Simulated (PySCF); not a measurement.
## Electronic structure of AtCl (charge +1, doublet) in real space

```csv
atom,x (Å),y (Å),z (Å)
At,0.0000,0.0000,-0.3382
Cl,0.0000,0.0000,2.0308
```

Core potentials replace the inner electrons of At.

Level of theory: PBE0/cc-pVDZ(-PP), non-relativistic Hamiltonian with scalar-relativistic core potentials where named, at a bond length of 2.369 Å (PySCF).

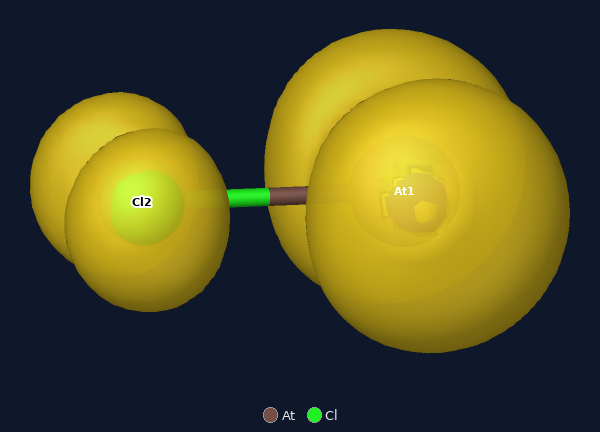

Figure 1. Isosurfaces of the spin density (α minus β) at +0.02 (yellow) and −0.02 e/Å³ (cyan), seen from one side.

Q: Where is the unpaired spin?

A: The unpaired spin (1 electron) lies mostly on At1 (about 0.8) and Cl2 (about 0.2), in electrons by Hirshfeld's partition.

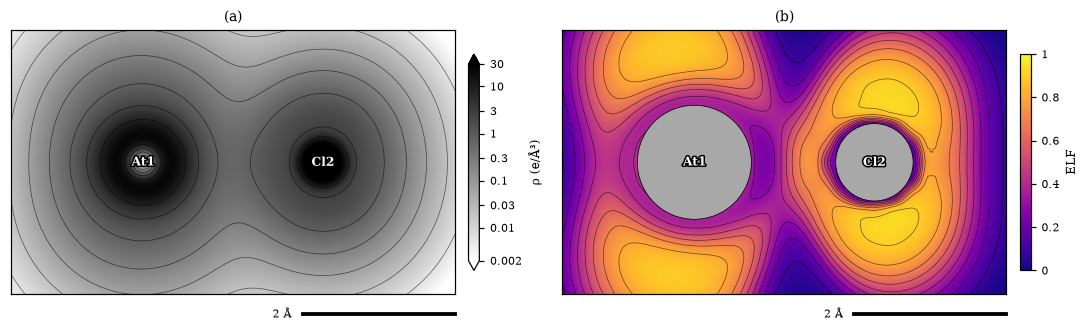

Figure 2. (a) electron density; (b) electron localisation function on a plane that holds the molecular axis. Grey discs cover the atomic cores in the ELF map.

Q: What do the fields say about this system?

A: The section cuts through At and Cl sites.
At–Cl (2.37 Å): ρ at the midpoint is about 0.64 e/Å³; the ELF peaks at about 0.75 in the valence shell of Cl, 0.9 Å from its nucleus, and drops to about 0.25 between the two atoms.
The ELF also peaks beside At1 and Cl2, away from the bonds: non-bonding electrons, paired or unpaired.

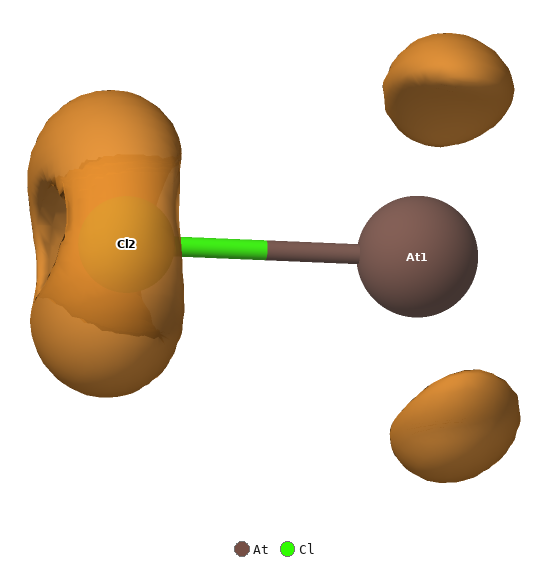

Figure 3. Isosurface of the ELF at 0.85 (orange), seen from one side. Core shells and regions of very low density are left out.

Q: What do the ELF domains correspond to?

A: The surface consists of two lobes on At, pointing away from the bonds (non-bonding electrons) and one region wrapped around Cl (its lone pairs, merged into a ring or cap).
